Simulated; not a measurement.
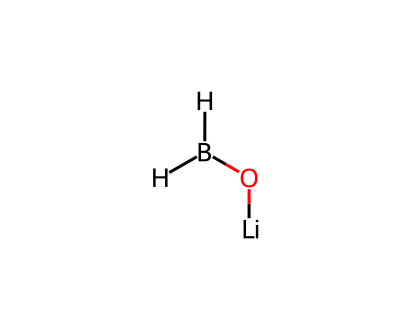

Write the SMILES.

Answer. [Li][O]B

Give the formula, hydrogens included.

Answer. BH2LiO.

An optimisation with PBE0-D4/def2-TZVP gave a structure of which point group?

Answer. C2v.

The parts below concern this one geometry. Atoms keep their numbers from picture to picture. The geometry was computed by an optimisation with PBE0-D4/def2-TZVP. No frequency run is at hand to confirm it as a minimum.

**Electronic properties**

No frequency run is at hand to confirm it as a minimum. Level of theory: RKS PBE0-D4/def2-TZVPP.

Estimate the HOMO–LUMO gap.

Answer. 4.50 eV.

Estimate the HOMO energy (Kohn–Sham orbital).

Answer. −5.72 eV.

**Charges**

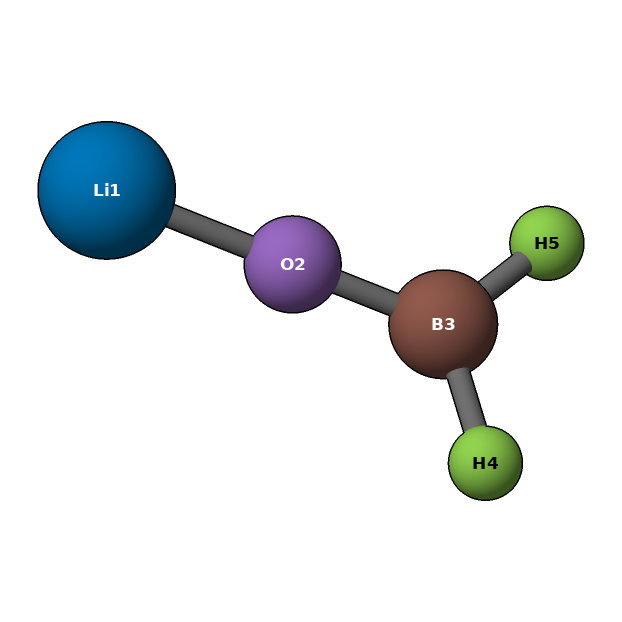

The questions are on Mulliken charges. No frequency run is at hand to confirm it as a minimum. Level of theory: RKS PBE0-D4/def2-TZVP.

Give the Mulliken charges atom by atom.

| atom | value (e) |
| --- | --- |
| Li1 | 0.80 |
| O2 | −0.82 |
| B3 | 0.18 |
| H4 | −0.08 |
| H5 | −0.08 |

**Dipole moment**

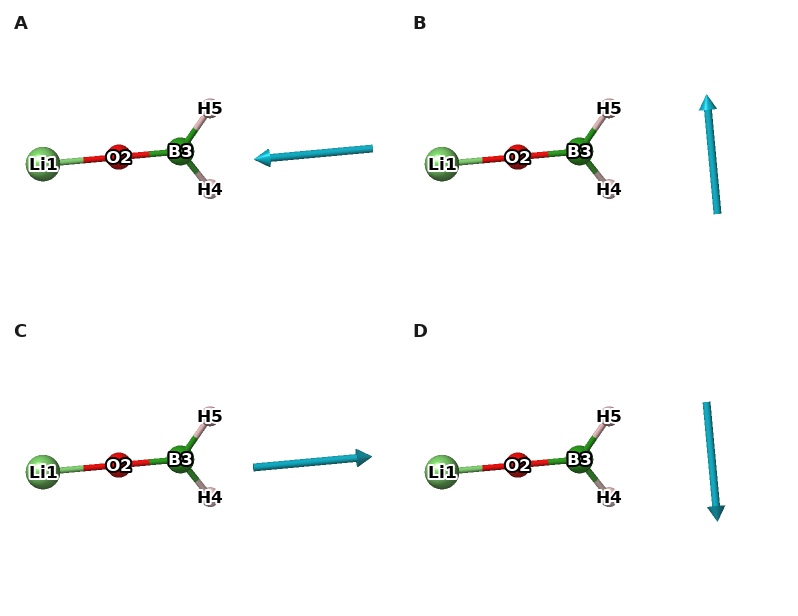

The same molecule four times, each with an arrow. No frequency run is at hand to confirm it as a minimum. Level of theory: RKS PBE0-D4/def2-TZVP.

Which arrow points along the dipole moment, from the negative to the positive end?

Answer. A. The dipole moment is 7.34 D; it points from the side of H4, H5 to the side of Li1 (the outermost atoms at the two ends).

Mulliken values depend strongly on the basis set and can even reverse the polarity of a bond.

Wall-clock times with 5 atoms in the input: PBE0-D4/def2-TZVPP, 1.1 s; PBE0-D4/def2-TZVP relaxation, 6.5 s. They ran on 2 threads of Intel Xeon Platinum 8259CL. Launch command: `dft run in.yaml --threads 2 --pin off --events-out ev --progress --plain --max-ram 4352MiB`. The times give a sense of scale, and aren't a controlled comparison. The hosts were shared, and the program was a development build.
